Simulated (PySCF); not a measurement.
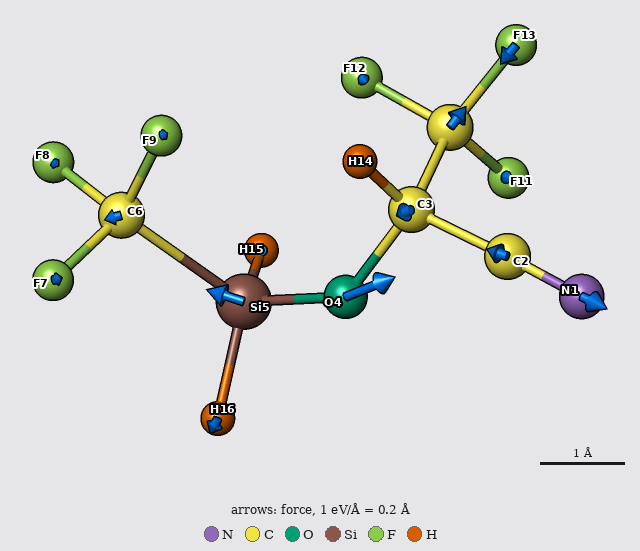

Starting geometry of C₄H₃F₆NOSi with the computed forces as blue arrows. A ball-and-stick model, seen from a free direction.

The start comes from GFN2-xTB. Its atoms were then displaced at random by about 0.01 Å.

All numbers below come from PBE0-D3(BJ)/def2-SVP geometry optimisation, gas phase (PySCF). 

### Is this structure relaxed? If not, where do the atoms go?

It isn't relaxed: the largest force vector, on the O atom, is 3.80 eV/Å. The final displacements have little in common with the starting forces (cosine between the two patterns 0.07). The energy falls by 35.4 kJ/mol in 24 geometry steps. The atom that moves furthest after the best rigid fit is an F atom (1.08 Å). Largest moves by element: F 1.08 Å, N 0.48 Å, O 0.40 Å, H 0.38 Å, C 0.27 Å, Si 0.18 Å. Among the contacts that change: O–Si 1.598 → 1.674 Å, H–Si 1.434 → 1.480 Å, C–F 1.365 → 1.326 Å, C–O 1.423 → 1.386 Å. Among the angles between lasting bonds that change: O–Si–H 98.8° → 106.8°, H–Si–H 120.3° → 112.9°, C–O–Si 134.8° → 130.1°. Among other motions, groups turn about C–Si by about 40°, C–O by about 35°, O–Si by about 25°. Cost: 8.8 min on 2 threads of AMD EPYC 7R43 64-Core Processor, with other jobs on the host.
